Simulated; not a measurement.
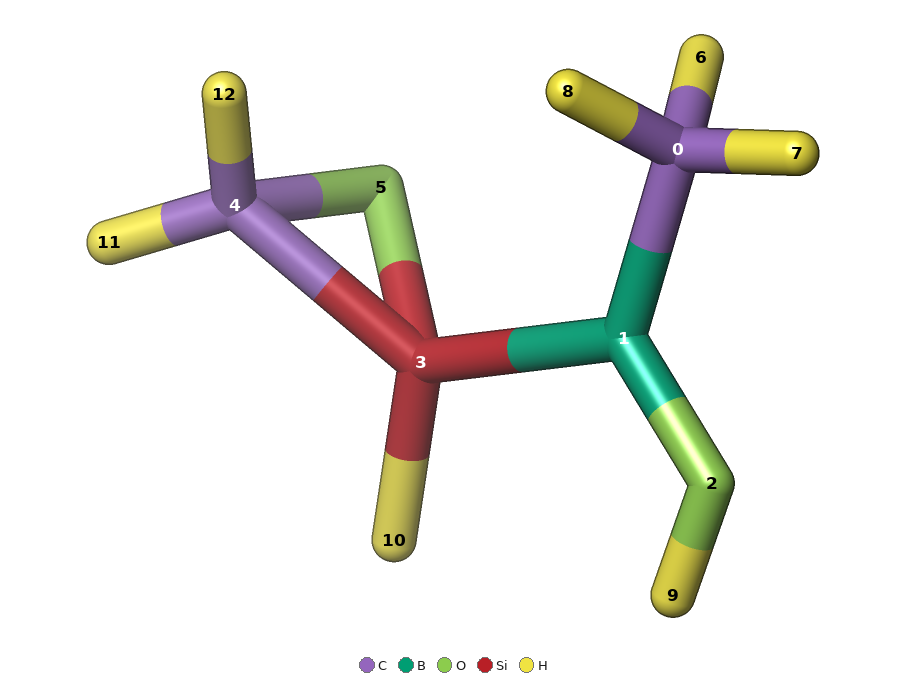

The picture shows the input geometry. Atoms are numbered from 0, in the order of the input.

Input file:

```yaml
crystal:
  periodic: [false, false, false]
  atoms:
    - {symbol: C, position_ang: [-0.299063, -1.809080, -0.523315]}
    - {symbol: B, position_ang: [-0.419957, -0.840112, 0.692379]}
    - {symbol: O, position_ang: [-0.716777, -1.353814, 1.913354]}
    - {symbol: Si, position_ang: [-0.106841, 1.148873, 0.442796]}
    - {symbol: C, position_ang: [1.005389, 1.811662, -0.837172]}
    - {symbol: O, position_ang: [-0.427800, 1.790149, -1.076733]}
    - {symbol: H, position_ang: [-0.907213, -1.458873, -1.363693]}
    - {symbol: H, position_ang: [-0.580401, -2.835141, -0.275882]}
    - {symbol: H, position_ang: [0.733005, -1.813257, -0.894256]}
    - {symbol: H, position_ang: [-0.783509, -0.707267, 2.620634]}
    - {symbol: H, position_ang: [-0.458701, 2.054194, 1.575700]}
    - {symbol: H, position_ang: [1.415244, 2.816984, -0.753901]}
    - {symbol: H, position_ang: [1.567127, 1.160879, -1.505111]}
basis:
  gaussian: {orbitals: def2-SVP}
hamiltonian: {xc: {name: revPBE}}
md: {timestep: 1 fs, n_steps: 20, ensemble: nve, temperature: 500, initial_velocities: maxwell_boltzmann, seed: 639}
```

It was started with:

```sh
dft run in.yaml --threads 4 --pin off --events-out ev --progress --plain --max-ram 10444MiB
```

What the program printed (its end):

```
mean field -14825.08309730 eV, -544.8117550234 hartree, gradient 1.2e-5 eV, S^2 0.000000; 1 other end points of the search recorded, 0 dependent functions left out
the calculation of the forces begins
reference -14825.08314405 eV, -544.8117567414 hartree; 27, 27 occupied and 96, 96 virtual orbitals, 1358 factors
md step    20: t =    20.00 fs  T =   354.4 K  F+E_penalty+E_count = -14825.08309730 eV  E_kin = 0.503874 eV  conserved = -14824.57922338 eV  (32 SCF iters)
Total energy: -14825.08314405 eV, -544.8117567414 hartree
Atom 0 at    -0.272601    -1.877077    -0.557334 Å, force    -0.493699    -0.253165    -0.460630 eV/Å
Atom 1 at    -0.483957    -0.851774     0.662246 Å, force     0.154977    -0.503308     0.889405 eV/Å
Atom 2 at    -0.679121    -1.396518     1.956294 Å, force     0.153556     2.305392     0.143243 eV/Å
Atom 3 at    -0.141794     1.194089     0.497446 Å, force    -0.214359    -0.003216    -0.559220 eV/Å
Atom 4 at     0.995927     1.759191    -0.877714 Å, force     0.417330    -1.230910    -0.677356 eV/Å
Atom 5 at    -0.401678     1.877762    -1.122923 Å, force    -0.340979     0.025017     0.490180 eV/Å
Atom 6 at    -0.728436    -1.634689    -1.556916 Å, force     0.192892     0.473235     0.489552 eV/Å
Atom 7 at    -0.637336    -2.919387    -0.394373 Å, force    -0.008961     0.186634     0.518582 eV/Å
Atom 8 at     0.810678    -2.007980    -0.770811 Å, force     0.143191     0.219059     0.088595 eV/Å
Atom 9 at    -0.679873    -0.620123     2.637833 Å, force    -0.092342    -1.837976    -1.349769 eV/Å
Atom 10 at    -0.441145     2.253359     1.587873 Å, force     0.121480    -0.561300    -0.325380 eV/Å
Atom 11 at     1.574097     2.667803    -0.761394 Å, force     0.273514     1.042958     0.158034 eV/Å
Atom 12 at     1.532929     1.066464    -1.598191 Å, force    -0.306601     0.137580     0.594763 eV/Å
Dipole moment:     0.163288    -0.115027     0.378580 e Å
```

The run converged.

Run time: the calculation behind this (13 atoms in its input) took 30 s on 4 threads of Arm Neoverse V2. The host was shared, and the program was a development build.
